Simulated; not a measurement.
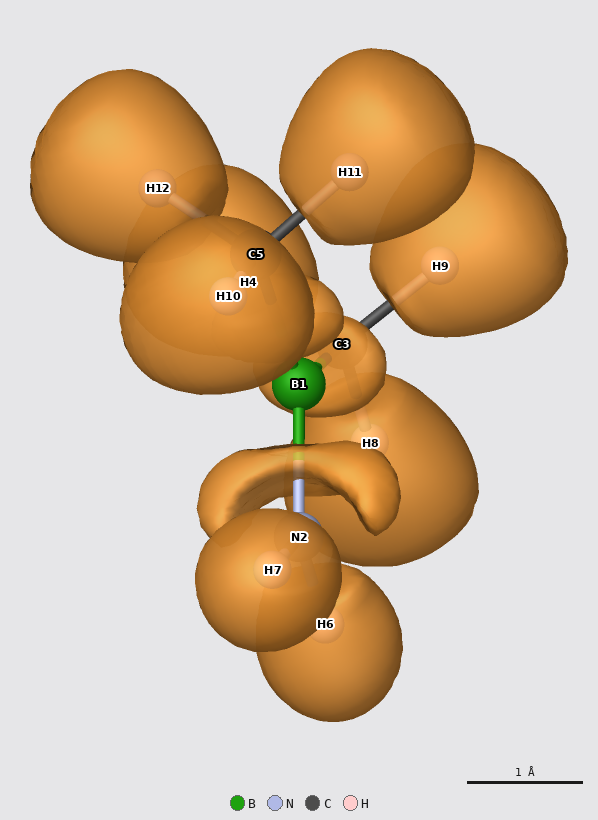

*C$_{2}$H$_{8}$BN. Isosurface of the ELF at 0.85 (orange), seen at an oblique angle. Only the valence region is drawn (cores and ρ < 0.01 e/Å³ removed).*

The reactant side of a reaction path; geometry: PBE0-D4/def2-TZVP.

All numbers below come from an electronic-structure code, RKS PBE0-D4/def2-TZVPP.

```xyz
12

B     0.1473   -0.1144    0.0372
N     1.2307   -0.9547    0.3105
C    -1.3232   -0.6422    0.2568
H    -1.8579   -0.0067    0.9709
C     0.4103    1.3504   -0.4872
H     1.1247   -1.8968    0.6460
H     2.1886   -0.6734    0.1893
H    -1.3804   -1.6717    0.6209
H    -1.8964   -0.5863   -0.6748
H     1.4681    1.6026   -0.6012
H    -0.0751    1.5057   -1.4567
H    -0.0368    2.0876    0.1882
```

Q: What do the ELF domains correspond to?

A: The surface consists of two regions between bonded B–C atoms (shared pairs), one region between bonded B–N atoms (shared pairs) and eight regions around hydrogen nuclei. Profiles from the grid: B–N (1.40 Å): the ELF peaks at about 0.90 between the atoms; a short, strongly polar bond. C–B (1.58 Å): the ELF peaks at about 1 between the atoms; a shared electron pair.

Run time: the PBE0-D4/def2-TZVPP run behind this (12 atoms in its input) took 3.6 s of wall time on 4 threads of Intel Xeon at 2.5 GHz. The command was `dft run in.yaml --threads 4 --pin off --events-out ev --progress --plain --max-ram 9574MiB`. The host was shared with other jobs. The program was a development build.
